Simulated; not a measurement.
# Molecular dynamics of AlN$_{2}$H$_{5}$ClF (part 1 of 3)

The run: molecular dynamics of AlN$_{2}$H$_{5}$ClF. Method and program: RKS PBE/def2-SVP.

It belongs to a series of runs on one base structure; here: dynamics from the highest image of the converged band. Figures and captions count atoms from 1; the log counts them from 0 in places.

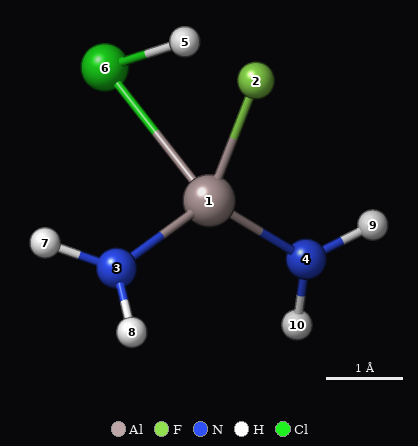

Figure 1. The starting structure (ball-and-stick view, seen at a tilt; atoms are numbered from 1 in the order of the input). Sticks mark near contacts.

### Input file
```yaml
crystal:
  periodic: [false, false, false]
  atoms:
    - { symbol: Al, position_ang: [0.028699, 0.107013, 0.071159] }
    - { symbol: F, position_ang: [0.84201, 0.562676, 1.617357] }
    - { symbol: "N", position_ang: [0.918133, 0.210353, -1.464618] }
    - { symbol: "N", position_ang: [-1.713281, 0.420356, 0.238531] }
    - { symbol: H, position_ang: [1.09204, -0.744964, 1.708066] }
    - { symbol: Cl, position_ang: [0.90604, -2.020956, 1.045824] }
    - { symbol: H, position_ang: [1.754087, -0.327405, -1.697222] }
    - { symbol: H, position_ang: [0.755402, 0.934162, -2.166774] }
    - { symbol: H, position_ang: [-2.171593, 0.689891, 1.110566] }
    - { symbol: H, position_ang: [-2.411637, 0.168976, -0.462789] }
basis:
  gaussian: { orbitals: def2-SVP }
hamiltonian:
  xc: pbe
md:
  timestep: 0.5
  n_steps: 200
  ensemble: nve
  temperature: 300.0
  initial_velocities: maxwell_boltzmann
  seed: 3370
```

Machine: 2 threads of AMD EPYC (Zen 5), 16 GiB of memory available, shared host.

Command:
```bash
dft run input.yaml --threads 2 --pin off --max-ram 3072MiB --backend cpu --events-out ev --progress --plain --runs-dir out
```

### What the program printed
```
Engine: dft, x86_64-unknown-linux-gnu
Functional definition: PBE
  parameter kappa = 0.804
  parameter beta = 0.06672455060314922
  exchange = pbe_x(kappa = kappa, mu = beta*pi^2/3)
  correlation = pbe_c(beta = beta)
1170 factors; their error is unknown
mean field evaluation 1: about -24859.0364 eV, gradient 9.4e1 eV
mean field evaluation 2: about -24791.6379 eV, gradient 1.7e2 eV
mean field evaluation 4: about -24876.3223 eV, gradient 1.3e1 eV
mean field evaluation 8: about -24876.6293 eV, gradient 4.7e-2 eV
mean field evaluation 16: about -24876.5663 eV, gradient 5.3e-5 eV
mean field -24876.56627996 eV, -914.1969488464 hartree, gradient 5.3e-5 eV, S^2 0.000000; 0 other end points of the search recorded, 0 dependent functions left out
the calculation of the forces begins
reference -24876.56632078 eV, -914.1969503463 hartree; 29, 29 occupied and 74, 74 virtual orbitals, 1170 factors
md step     0: t =     0.00 fs  T =   300.0 K  F+E_penalty+E_count = -24876.56627996 eV  E_kin = 0.310224 eV  conserved = -24876.25605597 eV  (27 SCF iters)
these checks for a lower state are left out or cut short: starts, cluster_reference, orbital_swaps, neighbouring_geometries, increment
1170 factors; their error is unknown
mean field -24876.55742068 eV, -914.1966232737 hartree, gradient 2.3e-5 eV, S^2 0.000000; 0 other end points of the search recorded, 0 dependent functions left out
the calculation of the forces begins
reference -24876.55746145 eV, -914.1966247719 hartree; 29, 29 occupied and 74, 74 virtual orbitals, 1170 factors
md step     1: t =     0.50 fs  T =   291.6 K  F+E_penalty+E_count = -24876.55742068 eV  E_kin = 0.301555 eV  conserved = -24876.25586547 eV  (30 SCF iters)
[... from here on the SCF iterations and repeated set-up lines of each step are left out, up to the last step ...]
md step     2: t =     1.00 fs  T =   269.6 K  F+E_penalty+E_count = -24876.53405594 eV  E_kin = 0.278752 eV  conserved = -24876.25530390 eV  (30 SCF iters)
md step     3: t =     1.50 fs  T =   242.2 K  F+E_penalty+E_count = -24876.50501839 eV  E_kin = 0.250405 eV  conserved = -24876.25461377 eV  (30 SCF iters)
md step     4: t =     2.00 fs  T =   219.4 K  F+E_penalty+E_count = -24876.48102552 eV  E_kin = 0.226890 eV  conserved = -24876.25413559 eV  (28 SCF iters)
md step     5: t =     2.50 fs  T =   208.3 K  F+E_penalty+E_count = -24876.46947492 eV  E_kin = 0.215365 eV  conserved = -24876.25410989 eV  (29 SCF iters)
md step     6: t =     3.00 fs  T =   209.2 K  F+E_penalty+E_count = -24876.47081627 eV  E_kin = 0.216303 eV  conserved = -24876.25451319 eV  (29 SCF iters)
md step     7: t =     3.50 fs  T =   216.4 K  F+E_penalty+E_count = -24876.47886797 eV  E_kin = 0.223776 eV  conserved = -24876.25509207 eV  (29 SCF iters)
md step     8: t =     4.00 fs  T =   221.5 K  F+E_penalty+E_count = -24876.48461156 eV  E_kin = 0.229060 eV  conserved = -24876.25555198 eV  (30 SCF iters)
md step     9: t =     4.50 fs  T =   217.6 K  F+E_penalty+E_count = -24876.48075021 eV  E_kin = 0.225041 eV  conserved = -24876.25570885 eV  (30 SCF iters)
md step    10: t =     5.00 fs  T =   202.3 K  F+E_penalty+E_count = -24876.46470798 eV  E_kin = 0.209191 eV  conserved = -24876.25551732 eV  (29 SCF iters)
md step    11: t =     5.50 fs  T =   178.3 K  F+E_penalty+E_count = -24876.43945271 eV  E_kin = 0.184409 eV  conserved = -24876.25504417 eV  (28 SCF iters)
md step    12: t =     6.00 fs  T =   152.8 K  F+E_penalty+E_count = -24876.41242442 eV  E_kin = 0.157967 eV  conserved = -24876.25445697 eV  (30 SCF iters)
md step    13: t =     6.50 fs  T =   134.2 K  F+E_penalty+E_count = -24876.39280871 eV  E_kin = 0.138807 eV  conserved = -24876.25400194 eV  (30 SCF iters)
md step    14: t =     7.00 fs  T =   129.3 K  F+E_penalty+E_count = -24876.38765597 eV  E_kin = 0.133747 eV  conserved = -24876.25390923 eV  (29 SCF iters)
md step    15: t =     7.50 fs  T =   139.4 K  F+E_penalty+E_count = -24876.39836818 eV  E_kin = 0.144117 eV  conserved = -24876.25425114 eV  (29 SCF iters)
md step    16: t =     8.00 fs  T =   159.3 K  F+E_penalty+E_count = -24876.41963609 eV  E_kin = 0.164757 eV  conserved = -24876.25487908 eV  (30 SCF iters)
md step    17: t =     8.50 fs  T =   180.1 K  F+E_penalty+E_count = -24876.44172233 eV  E_kin = 0.186215 eV  conserved = -24876.25550754 eV  (30 SCF iters)
md step    18: t =     9.00 fs  T =   192.4 K  F+E_penalty+E_count = -24876.45486222 eV  E_kin = 0.198997 eV  conserved = -24876.25586495 eV  (28 SCF iters)
md step    19: t =     9.50 fs  T =   191.2 K  F+E_penalty+E_count = -24876.45351460 eV  E_kin = 0.197713 eV  conserved = -24876.25580179 eV  (29 SCF iters)
md step    20: t =    10.00 fs  T =   177.3 K  F+E_penalty+E_count = -24876.43871516 eV  E_kin = 0.183375 eV  conserved = -24876.25533989 eV  (29 SCF iters)
md step    21: t =    10.50 fs  T =   157.6 K  F+E_penalty+E_count = -24876.41768412 eV  E_kin = 0.163000 eV  conserved = -24876.25468408 eV  (30 SCF iters)
md step    22: t =    11.00 fs  T =   141.6 K  F+E_penalty+E_count = -24876.40057231 eV  E_kin = 0.146411 eV  conserved = -24876.25416114 eV  (30 SCF iters)
md step    23: t =    11.50 fs  T =   136.7 K  F+E_penalty+E_count = -24876.39543105 eV  E_kin = 0.141383 eV  conserved = -24876.25404757 eV  (30 SCF iters)
md step    24: t =    12.00 fs  T =   144.7 K  F+E_penalty+E_count = -24876.40403332 eV  E_kin = 0.149648 eV  conserved = -24876.25438495 eV  (30 SCF iters)
md step    25: t =    12.50 fs  T =   160.8 K  F+E_penalty+E_count = -24876.42121515 eV  E_kin = 0.166253 eV  conserved = -24876.25496245 eV  (29 SCF iters)
md step    26: t =    13.00 fs  T =   176.5 K  F+E_penalty+E_count = -24876.43800115 eV  E_kin = 0.182518 eV  conserved = -24876.25548265 eV  (30 SCF iters)
md step    27: t =    13.50 fs  T =   184.1 K  F+E_penalty+E_count = -24876.44614970 eV  E_kin = 0.190414 eV  conserved = -24876.25573601 eV  (29 SCF iters)
md step    28: t =    14.00 fs  T =   179.7 K  F+E_penalty+E_count = -24876.44151266 eV  E_kin = 0.185858 eV  conserved = -24876.25565483 eV  (29 SCF iters)
md step    29: t =    14.50 fs  T =   164.4 K  F+E_penalty+E_count = -24876.42524284 eV  E_kin = 0.169961 eV  conserved = -24876.25528208 eV  (29 SCF iters)
md step    30: t =    15.00 fs  T =   143.5 K  F+E_penalty+E_count = -24876.40316147 eV  E_kin = 0.148417 eV  conserved = -24876.25474403 eV  (30 SCF iters)
md step    31: t =    15.50 fs  T =   125.2 K  F+E_penalty+E_count = -24876.38370654 eV  E_kin = 0.129469 eV  conserved = -24876.25423727 eV  (30 SCF iters)
md step    32: t =    16.00 fs  T =   116.8 K  F+E_penalty+E_count = -24876.37478598 eV  E_kin = 0.120808 eV  conserved = -24876.25397833 eV  (29 SCF iters)
md step    33: t =    16.50 fs  T =   122.2 K  F+E_penalty+E_count = -24876.38041484 eV  E_kin = 0.126317 eV  conserved = -24876.25409777 eV  (30 SCF iters)
md step    34: t =    17.00 fs  T =   139.4 K  F+E_penalty+E_count = -24876.39873728 eV  E_kin = 0.144184 eV  conserved = -24876.25455331 eV  (30 SCF iters)
md step    35: t =    17.50 fs  T =   162.0 K  F+E_penalty+E_count = -24876.42269177 eV  E_kin = 0.167544 eV  conserved = -24876.25514788 eV  (30 SCF iters)
md step    36: t =    18.00 fs  T =   181.2 K  F+E_penalty+E_count = -24876.44305479 eV  E_kin = 0.187420 eV  conserved = -24876.25563445 eV  (30 SCF iters)
md step    37: t =    18.50 fs  T =   190.0 K  F+E_penalty+E_count = -24876.45230529 eV  E_kin = 0.196486 eV  conserved = -24876.25581893 eV  (27 SCF iters)
md step    38: t =    19.00 fs  T =   185.7 K  F+E_penalty+E_count = -24876.44769689 eV  E_kin = 0.192079 eV  conserved = -24876.25561807 eV  (29 SCF iters)
md step    39: t =    19.50 fs  T =   171.6 K  F+E_penalty+E_count = -24876.43253512 eV  E_kin = 0.177438 eV  conserved = -24876.25509696 eV  (28 SCF iters)
md step    40: t =    20.00 fs  T =   155.3 K  F+E_penalty+E_count = -24876.41505782 eV  E_kin = 0.160575 eV  conserved = -24876.25448248 eV  (29 SCF iters)
md step    41: t =    20.50 fs  T =   145.8 K  F+E_penalty+E_count = -24876.40483370 eV  E_kin = 0.150745 eV  conserved = -24876.25408855 eV  (30 SCF iters)
md step    42: t =    21.00 fs  T =   148.8 K  F+E_penalty+E_count = -24876.40795584 eV  E_kin = 0.153823 eV  conserved = -24876.25413306 eV  (30 SCF iters)
md step    43: t =    21.50 fs  T =   163.6 K  F+E_penalty+E_count = -24876.42376542 eV  E_kin = 0.169183 eV  conserved = -24876.25458289 eV  (30 SCF iters)
md step    44: t =    22.00 fs  T =   183.9 K  F+E_penalty+E_count = -24876.44533084 eV  E_kin = 0.190144 eV  conserved = -24876.25518719 eV  (30 SCF iters)
md step    45: t =    22.50 fs  T =   200.7 K  F+E_penalty+E_count = -24876.46321589 eV  E_kin = 0.207557 eV  conserved = -24876.25565913 eV  (30 SCF iters)
md step    46: t =    23.00 fs  T =   207.0 K  F+E_penalty+E_count = -24876.46991540 eV  E_kin = 0.214092 eV  conserved = -24876.25582296 eV  (29 SCF iters)
md step    47: t =    23.50 fs  T =   200.2 K  F+E_penalty+E_count = -24876.46271103 eV  E_kin = 0.207069 eV  conserved = -24876.25564198 eV  (29 SCF iters)
md step    48: t =    24.00 fs  T =   183.0 K  F+E_penalty+E_count = -24876.44436988 eV  E_kin = 0.189185 eV  conserved = -24876.25518478 eV  (30 SCF iters)
md step    49: t =    24.50 fs  T =   161.9 K  F+E_penalty+E_count = -24876.42205479 eV  E_kin = 0.167446 eV  conserved = -24876.25460886 eV  (29 SCF iters)
md step    50: t =    25.00 fs  T =   145.7 K  F+E_penalty+E_count = -24876.40476872 eV  E_kin = 0.150630 eV  conserved = -24876.25413911 eV  (31 SCF iters)
md step    51: t =    25.50 fs  T =   141.0 K  F+E_penalty+E_count = -24876.39979597 eV  E_kin = 0.145805 eV  conserved = -24876.25399141 eV  (30 SCF iters)
md step    52: t =    26.00 fs  T =   150.0 K  F+E_penalty+E_count = -24876.40939246 eV  E_kin = 0.155141 eV  conserved = -24876.25425115 eV  (30 SCF iters)
md step    53: t =    26.50 fs  T =   169.0 K  F+E_penalty+E_count = -24876.42951784 eV  E_kin = 0.174709 eV  conserved = -24876.25480836 eV  (30 SCF iters)
md step    54: t =    27.00 fs  T =   189.7 K  F+E_penalty+E_count = -24876.45154286 eV  E_kin = 0.196129 eV  conserved = -24876.25541360 eV  (29 SCF iters)
md step    55: t =    27.50 fs  T =   203.4 K  F+E_penalty+E_count = -24876.46611242 eV  E_kin = 0.210311 eV  conserved = -24876.25580155 eV  (29 SCF iters)
md step    56: t =    28.00 fs  T =   204.5 K  F+E_penalty+E_count = -24876.46730245 eV  E_kin = 0.211509 eV  conserved = -24876.25579395 eV  (28 SCF iters)
md step    57: t =    28.50 fs  T =   193.4 K  F+E_penalty+E_count = -24876.45540361 eV  E_kin = 0.200037 eV  conserved = -24876.25536658 eV  (29 SCF iters)
md step    58: t =    29.00 fs  T =   176.5 K  F+E_penalty+E_count = -24876.43721032 eV  E_kin = 0.182518 eV  conserved = -24876.25469274 eV  (29 SCF iters)
md step    59: t =    29.50 fs  T =   163.5 K  F+E_penalty+E_count = -24876.42321294 eV  E_kin = 0.169101 eV  conserved = -24876.25411156 eV  (29 SCF iters)
md step    60: t =    30.00 fs  T =   162.9 K  F+E_penalty+E_count = -24876.42236047 eV  E_kin = 0.168408 eV  conserved = -24876.25395199 eV  (30 SCF iters)
md step    61: t =    30.50 fs  T =   176.8 K  F+E_penalty+E_count = -24876.43710774 eV  E_kin = 0.182806 eV  conserved = -24876.25430190 eV  (29 SCF iters)
md step    62: t =    31.00 fs  T =   200.3 K  F+E_penalty+E_count = -24876.46209361 eV  E_kin = 0.207149 eV  conserved = -24876.25494478 eV  (30 SCF iters)
md step    63: t =    31.50 fs  T =   224.2 K  F+E_penalty+E_count = -24876.48733634 eV  E_kin = 0.231798 eV  conserved = -24876.25553833 eV  (30 SCF iters)
md step    64: t =    32.00 fs  T =   239.4 K  F+E_penalty+E_count = -24876.50344067 eV  E_kin = 0.247609 eV  conserved = -24876.25583183 eV  (29 SCF iters)
md step    65: t =    32.50 fs  T =   241.6 K  F+E_penalty+E_count = -24876.50558049 eV  E_kin = 0.249832 eV  conserved = -24876.25574818 eV  (28 SCF iters)
md step    66: t =    33.00 fs  T =   231.6 K  F+E_penalty+E_count = -24876.49485988 eV  E_kin = 0.239508 eV  conserved = -24876.25535143 eV  (29 SCF iters)
md step    67: t =    33.50 fs  T =   215.3 K  F+E_penalty+E_count = -24876.47739356 eV  E_kin = 0.222598 eV  conserved = -24876.25479576 eV  (28 SCF iters)
md step    68: t =    34.00 fs  T =   200.7 K  F+E_penalty+E_count = -24876.46183901 eV  E_kin = 0.207545 eV  conserved = -24876.25429422 eV  (29 SCF iters)
md step    69: t =    34.50 fs  T =   195.3 K  F+E_penalty+E_count = -24876.45599937 eV  E_kin = 0.201940 eV  conserved = -24876.25405966 eV  (29 SCF iters)
md step    70: t =    35.00 fs  T =   202.4 K  F+E_penalty+E_count = -24876.46351035 eV  E_kin = 0.209304 eV  conserved = -24876.25420615 eV  (28 SCF iters)
md step    71: t =    35.50 fs  T =   219.9 K  F+E_penalty+E_count = -24876.48210352 eV  E_kin = 0.227425 eV  conserved = -24876.25467901 eV  (28 SCF iters)
md step    72: t =    36.00 fs  T =   241.0 K  F+E_penalty+E_count = -24876.50446084 eV  E_kin = 0.249179 eV  conserved = -24876.25528189 eV  (28 SCF iters)
md step    73: t =    36.50 fs  T =   256.7 K  F+E_penalty+E_count = -24876.52126279 eV  E_kin = 0.265488 eV  conserved = -24876.25577506 eV  (28 SCF iters)
md step    74: t =    37.00 fs  T =   260.1 K  F+E_penalty+E_count = -24876.52496256 eV  E_kin = 0.268996 eV  conserved = -24876.25596642 eV  (28 SCF iters)
md step    75: t =    37.50 fs  T =   248.6 K  F+E_penalty+E_count = -24876.51283718 eV  E_kin = 0.257070 eV  conserved = -24876.25576690 eV  (29 SCF iters)
md step    76: t =    38.00 fs  T =   225.4 K  F+E_penalty+E_count = -24876.48834810 eV  E_kin = 0.233113 eV  conserved = -24876.25523510 eV  (29 SCF iters)
md step    77: t =    38.50 fs  T =   198.7 K  F+E_penalty+E_count = -24876.46010501 eV  E_kin = 0.205507 eV  conserved = -24876.25459759 eV  (29 SCF iters)
md step    78: t =    39.00 fs  T =   178.0 K  F+E_penalty+E_count = -24876.43826608 eV  E_kin = 0.184100 eV  conserved = -24876.25416631 eV  (29 SCF iters)
md step    79: t =    39.50 fs  T =   169.8 K  F+E_penalty+E_count = -24876.42975233 eV  E_kin = 0.175606 eV  conserved = -24876.25414592 eV  (29 SCF iters)
md step    80: t =    40.00 fs  T =   174.7 K  F+E_penalty+E_count = -24876.43514109 eV  E_kin = 0.180653 eV  conserved = -24876.25448785 eV  (29 SCF iters)
md step    81: t =    40.50 fs  T =   187.9 K  F+E_penalty+E_count = -24876.44931158 eV  E_kin = 0.194355 eV  conserved = -24876.25495698 eV  (28 SCF iters)
md step    82: t =    41.00 fs  T =   202.7 K  F+E_penalty+E_count = -24876.46494683 eV  E_kin = 0.209623 eV  conserved = -24876.25532361 eV  (30 SCF iters)
md step    83: t =    41.50 fs  T =   213.4 K  F+E_penalty+E_count = -24876.47612905 eV  E_kin = 0.220651 eV  conserved = -24876.25547850 eV  (30 SCF iters)
md step    84: t =    42.00 fs  T =   217.4 K  F+E_penalty+E_count = -24876.48023375 eV  E_kin = 0.224822 eV  conserved = -24876.25541140 eV  (29 SCF iters)
md step    85: t =    42.50 fs  T =   215.7 K  F+E_penalty+E_count = -24876.47823051 eV  E_kin = 0.223069 eV  conserved = -24876.25516103 eV  (30 SCF iters)
md step    86: t =    43.00 fs  T =   212.0 K  F+E_penalty+E_count = -24876.47403385 eV  E_kin = 0.219217 eV  conserved = -24876.25481672 eV  (30 SCF iters)
md step    87: t =    43.50 fs  T =   211.2 K  F+E_penalty+E_count = -24876.47296846 eV  E_kin = 0.218436 eV  conserved = -24876.25453287 eV  (30 SCF iters)
md step    88: t =    44.00 fs  T =   217.4 K  F+E_penalty+E_count = -24876.47930436 eV  E_kin = 0.224827 eV  conserved = -24876.25447723 eV  (27 SCF iters)
md step    89: t =    44.50 fs  T =   231.1 K  F+E_penalty+E_count = -24876.49370422 eV  E_kin = 0.238979 eV  conserved = -24876.25472526 eV  (30 SCF iters)
md step    90: t =    45.00 fs  T =   248.5 K  F+E_penalty+E_count = -24876.51213942 eV  E_kin = 0.256945 eV  conserved = -24876.25519403 eV  (30 SCF iters)
md step    91: t =    45.50 fs  T =   262.6 K  F+E_penalty+E_count = -24876.52721387 eV  E_kin = 0.271533 eV  conserved = -24876.25568078 eV  (29 SCF iters)
md step    92: t =    46.00 fs  T =   266.3 K  F+E_penalty+E_count = -24876.53133078 eV  E_kin = 0.275369 eV  conserved = -24876.25596142 eV  (29 SCF iters)
md step    93: t =    46.50 fs  T =   255.6 K  F+E_penalty+E_count = -24876.52021460 eV  E_kin = 0.264338 eV  conserved = -24876.25587619 eV  (29 SCF iters)
md step    94: t =    47.00 fs  T =   232.1 K  F+E_penalty+E_count = -24876.49539644 eV  E_kin = 0.240004 eV  conserved = -24876.25539254 eV  (29 SCF iters)
md step    95: t =    47.50 fs  T =   203.0 K  F+E_penalty+E_count = -24876.46460956 eV  E_kin = 0.209950 eV  conserved = -24876.25465970 eV  (30 SCF iters)
md step    96: t =    48.00 fs  T =   179.2 K  F+E_penalty+E_count = -24876.43932239 eV  E_kin = 0.185321 eV  conserved = -24876.25400163 eV  (28 SCF iters)
md step    97: t =    48.50 fs  T =   170.1 K  F+E_penalty+E_count = -24876.42970238 eV  E_kin = 0.175937 eV  conserved = -24876.25376522 eV  (30 SCF iters)
md step    98: t =    49.00 fs  T =   179.2 K  F+E_penalty+E_count = -24876.43938284 eV  E_kin = 0.185298 eV  conserved = -24876.25408481 eV  (30 SCF iters)
md step    99: t =    49.50 fs  T =   201.8 K  F+E_penalty+E_count = -24876.46346063 eV  E_kin = 0.208677 eV  conserved = -24876.25478315 eV  (30 SCF iters)
md step   100: t =    50.00 fs  T =   227.9 K  F+E_penalty+E_count = -24876.49113540 eV  E_kin = 0.235619 eV  conserved = -24876.25551670 eV  (30 SCF iters)
md step   101: t =    50.50 fs  T =   246.6 K  F+E_penalty+E_count = -24876.51094891 eV  E_kin = 0.254954 eV  conserved = -24876.25599536 eV  (29 SCF iters)
md step   102: t =    51.00 fs  T =   250.8 K  F+E_penalty+E_count = -24876.51538630 eV  E_kin = 0.259302 eV  conserved = -24876.25608457 eV  (29 SCF iters)
md step   103: t =    51.50 fs  T =   239.2 K  F+E_penalty+E_count = -24876.50315450 eV  E_kin = 0.247368 eV  conserved = -24876.25578608 eV  (29 SCF iters)
md step   104: t =    52.00 fs  T =   216.6 K  F+E_penalty+E_count = -24876.47921548 eV  E_kin = 0.224011 eV  conserved = -24876.25520400 eV  (29 SCF iters)
md step   105: t =    52.50 fs  T =   192.0 K  F+E_penalty+E_count = -24876.45305032 eV  E_kin = 0.198517 eV  conserved = -24876.25453316 eV  (29 SCF iters)
md step   106: t =    53.00 fs  T =   175.4 K  F+E_penalty+E_count = -24876.43544671 eV  E_kin = 0.181419 eV  conserved = -24876.25402778 eV  (29 SCF iters)
md step   107: t =    53.50 fs  T =   174.6 K  F+E_penalty+E_count = -24876.43444492 eV  E_kin = 0.180532 eV  conserved = -24876.25391258 eV  (29 SCF iters)
```

The PBE/def2-SVP dynamics run behind this (10 atoms in its input) took 2.1 min of wall time on 2 threads of AMD EPYC 9R45 (Zen 5). The machine was shared, so the time is rough. The program was a development build.
